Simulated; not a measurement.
**CaHCl: single-point calculation**

The run: single-point calculation of CaHCl (6 atoms in the cell). Method and program: DFT PBE, scalar-relativistic, plane waves, PAW, no spin polarisation.

The structure was made by swapping elements on the sites of another compound; it need not be a known phase. It belongs to a series of runs on one base structure; here: KZnP type (P6_3/mmc, No. 194).

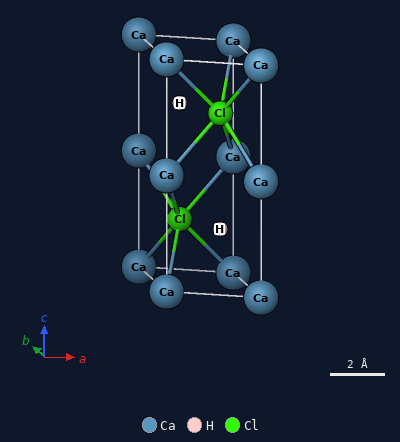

Fig. 1: The structure as given in the input (ball-and-stick view of the cell of the calculation, seen slightly off an axis). An atom can appear more than once, as a periodic image.

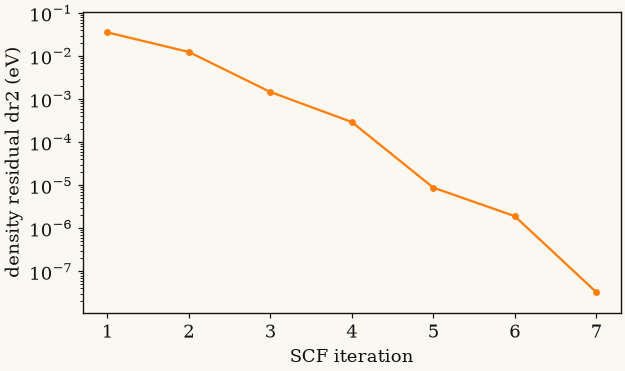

Fig. 2: Convergence of the self-consistent field: density residual dr2 against the SCF iteration. The residual falls at every step.

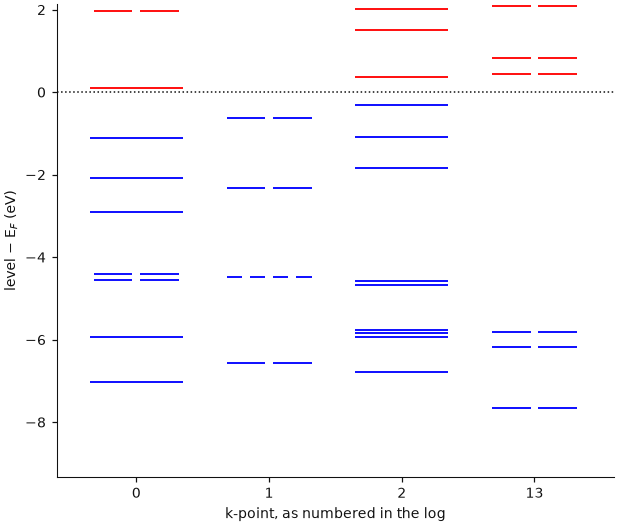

Fig. 3: Kohn–Sham levels near the Fermi level (dotted) at the few k-points that the log prints; levels within 0.02 eV of each other stand side by side. The system is metallic on the full mesh.

These pictures come from the run below.

Input file:
```yaml
crystal:
  lattice:
    - [3.6494635543, 0.0, 0.0]
    - [-1.8247317772, 3.1605281482, 0.0]
    - [0.0, 0.0, 9.047818026]
  atoms:
    - { symbol: Ca, position: [0.0, 0.0, 0.0] }
    - { symbol: Ca, position: [0.0, 0.0, 0.5] }
    - { symbol: H, position: [0.3333333333, 0.6666666667, 0.75] }
    - { symbol: H, position: [0.6666666667, 0.3333333333, 0.25] }
    - { symbol: Cl, position: [0.3333333333, 0.6666666667, 0.25] }
    - { symbol: Cl, position: [0.6666666667, 0.3333333333, 0.75] }
basis:
  ecutwfc: 420
kpoints:
  mp_grid: { grid: [6, 6, 2] }
hamiltonian:
  xc: pbe
scf:
  occupations: { method: gaussian, width: 0.1 }
  lower_state_search: "off"
output:
  forces: true
  stress: true
  eigenvalues: true
```

Command:
```bash
dft run input.yaml --threads 1 --pin off --max-ram 2560MiB --backend cpu --events-out ev --progress --plain --runs-dir out
```

Log:
```
Engine: dft, aarch64-unknown-linux-gnu
Pseudopotentials: kind: paw
Pseudopotential: Ca, paw, valence charge 10, recommended cutoff 420 eV (normal), Ca.paw
Pseudopotential: H, paw, valence charge 1, recommended cutoff 420 eV (normal), H.paw
Pseudopotential: Cl, paw, valence charge 7, recommended cutoff 420 eV (normal), Cl.paw
Functional definition: PBE
  parameter kappa = 0.804
  parameter beta = 0.06672455060314922
  exchange = pbe_x(kappa = kappa, mu = beta*pi^2/3)
  correlation = pbe_c(beta = beta)
Crystal: 6 atoms, lattice volume = 104.360 Å³
Basis set: ecut = 420 eV, 2011 PW (Γ), exchange–correlation on 50×50×128 points (8 copies of the dense FFT grid, shifted against one another)
Bands: 24, of which v1, the nominal top of the filled ones, is band 18 counted from 1 (17 counted from 0)
Symmetry: 24 space group operations
Space group: P63/mmc (ITA 194), of the structure as read, at distance tolerance 4.7e-5 Å
k-points: 14 of 72
Non-local potential: Ca, projectors of the file, l = 0: 3, l = 1: 2, l = 2: 2
Non-local potential: H, projectors of the file, l = 0: 2, l = 1: 1
Non-local potential: Cl, projectors of the file, l = 0: 2, l = 1: 2, l = 2: 2
PAW form: soft (Blöchl's): semilocal exchange-correlation on the pseudo side does not see the compensation charge
PAW one-centre angular grid: Ca, 110 points (default); XC on 64 Gauss nodes
PAW one-centre angular grid: H, 110 points (default); XC on 64 Gauss nodes
PAW one-centre angular grid: Cl, 110 points (default); XC on 64 Gauss nodes
Initial density: superposition of atomic densities (neutral atoms: chi_scale 0, normalization atom), corrected by the library's trained network
Initial wavefunctions: pseudopotential atomic-orbital guess
Functional: x = pbe(κ = 0.804, μ = 0.2195149727645171), c = pbe(β = 0.06672455060314922)
SCF iter   1: F=—  HF=-5824.594590 eV  |F-HF|=—  |Δ(HF+E_count)|=         —  Δρ=5.27e-3  dr2=3.59e-2  ethr=1.77e-3  ⟨swp⟩=7.1  Hψ=1747  notcnv=0
preconditioner: auto → Kerker (q_TF=auto, 2.285 Å⁻¹)  [metal: Δε(μ)=0.076 eV  Ē_g=6.391 eV  σ=0.100 eV  W_gap=0.40  n_scr=24 (ndim 8)  ℏωp=14.5 eV  f_vac=0.000  D(μ)=6.43/eV (n_scr^D=50)]
SCF iter   2: F=—  HF=-5824.587269 eV  |F-HF|=—  |Δ(HF+E_count)|=   7.32e-3  Δρ=3.01e-3  dr2=1.26e-2  ethr=9.98e-5  ⟨swp⟩=1.0  Hψ=448  notcnv=0
SCF iter   3: F=—  HF=-5824.584053 eV  |F-HF|=—  |Δ(HF+E_count)|=   3.22e-3  Δρ=7.56e-4  dr2=1.48e-3  ethr=3.51e-5  ⟨swp⟩=2.4  Hψ=450  notcnv=0
SCF iter   4: F=—  HF=-5824.583934 eV  |F-HF|=—  |Δ(HF+E_count)|=   1.19e-4  Δρ=3.35e-4  dr2=2.96e-4  ethr=4.12e-6  ⟨swp⟩=1.0  Hψ=325  notcnv=0
SCF iter   5: F=—  HF=-5824.583908 eV  |F-HF|=—  |Δ(HF+E_count)|=   2.61e-5  Δρ=7.85e-5  dr2=8.83e-6  ethr=8.21e-7  ⟨swp⟩=2.0  Hψ=464  notcnv=0
SCF iter   6: F=—  HF=-5824.583912 eV  |F-HF|=—  |Δ(HF+E_count)|=   4.57e-6  Δρ=3.63e-5  dr2=1.92e-6  ethr=2.45e-8  ⟨swp⟩=2.4  Hψ=548  notcnv=0
SCF iter   7: F=-5824.583913 eV  HF=-5824.583913 eV  |F-HF|=1.12e-8  |Δ(HF+E_count)|=   4.27e-7  Δρ=4.95e-6  dr2=3.28e-8  ethr=2.78e-10  ⟨swp⟩=7.4  Hψ=1534  notcnv=0
SCF 1 converged in 7 iterations: F = -5824.583913 eV  dr2 = 3.28e-8
  greatest PAW one-centre occupation: 0.995 electrons in one spin orbital (limit 2), on the Ca atom at site 1 (counted from 0), in its partial waves of l = 0
SCF converged after 7 iterations
Free energy (F): -5824.583913 eV
Harris-Foulkes:  -5824.583913 eV  (|F-HF|=1.12e-8)
Internal energy: -5824.551235 eV  (E = F + TS)
E sigma→0 (E₀):  -5824.567574 eV
Entropy (-TS):   -0.032677 eV (-5.446 meV/atom)
Fermi energy:    7.932016 eV
--- Per-component energies (eV) ---
  E_band       = -305.823815
  E_kinetic    = 907.661779
  E_local      = -1842.383309  (includes V_loc(G=0)·N_el)
  E_nonlocal   = 187.382382
  E_hartree    = 587.347455
  E_xc         = -507.140023
  E_vxc        = -610.442446  (∫ρ·V_xc dr)
  E_paw        = -3035.168481  (= ΣΔE_a)
  E_vpaw       = -122.738846  (= ΣTr[D̂ρ^β])
  E_aug_tail   = -0.001808  (compensation charges beyond the density's cutoff)
  E_ewald      = -2122.249231
  E_smearing   = -0.032677  (= −TS)
  E_closure    = 0.000000  (closes the sum)
  Σ components = -5824.583913   (vs F -5824.583913, Δ=0.00e0)
--- Forces (eV/Å), atoms counted from 1 ---
  atom   1  Ca     0.00000000     0.00000000     0.00000000
  atom   2  Ca     0.00000000    -0.00000000     0.00000000
  atom   3  H      0.00000000     0.00000000    -0.00000000
  atom   4  H      0.00000000    -0.00000000     0.00000000
  atom   5  Cl    -0.00000000    -0.00000000     0.00000000
  atom   6  Cl     0.00000000     0.00000000    -0.00000000
  max |Σ_I F_I| component: 7.43e-17 eV/Å
--- Stress (GPa, compression-positive) ---
       11.043649       0.000000      -0.000000
       -0.000000      11.043649       0.000000
       -0.000000       0.000000     -11.817755
  P = ⅓ Tr σ = 3.4232 GPa (34.232 kbar)
--- Band table (eV; the first three rows and the last of 14) ---
  k-point 0: bands = ["-34.2326", "-34.2318", "-15.2707", "-15.2141", "-15.1676", "-15.1676", "-15.1661", "-15.1661", "-9.7290", "-9.5686", "0.8969", "1.9890", "3.3822", "3.3822", "3.5130", "3.5130", "5.0345", "5.8400", "6.8326", "8.0419", "9.9061", "9.9061", "10.2131", "10.2131"]
  k-point 1: bands = ["-34.2322", "-34.2322", "-15.2427", "-15.2427", "-15.1669", "-15.1669", "-15.1669", "-15.1669", "-9.6493", "-9.6493", "1.3617", "1.3617", "3.4462", "3.4462", "3.4462", "3.4462", "5.6038", "5.6038", "7.2957", "7.2957", "10.1106", "10.1106", "10.1106", "10.1106"]
  k-point 2: bands = ["-34.2267", "-34.2259", "-15.2528", "-15.2284", "-15.2233", "-15.2045", "-15.1808", "-15.1791", "-9.5903", "-9.4758", "1.1544", "2.0014", "2.0940", "2.1644", "3.2483", "3.3512", "6.0973", "6.8434", "7.6135", "8.2995", "9.4420", "9.9377", "10.2853", "10.5869"]
  k-point 13: bands = ["-34.2056", "-34.2056", "-15.3289", "-15.3289", "-15.3239", "-15.3239", "-15.1808", "-15.1808", "-9.0795", "-9.0795", "0.2662", "0.2662", "1.7635", "1.7635", "2.1103", "2.1103", "8.3680", "8.3680", "8.7714", "8.7714", "10.0292", "10.0292", "10.5507", "10.5507"]
```

Results in brief:

```tsv
quantity	value
outcome	converged
space group (tolerance 0.01 Å)	P6₃/mmc (194)
electrons treated	36
free energy	−5824.5839 eV
Fermi energy	7.932 eV
gap on the k-point mesh	none (metallic)
pressure	3.42 GPa
largest force (length of the vector)	under 0.001 eV/Å
hardware	1 thread of Arm Neoverse V2, 24 GiB of memory available, shared host
wall time	1.7 s
peak memory	0.33 GiB
```
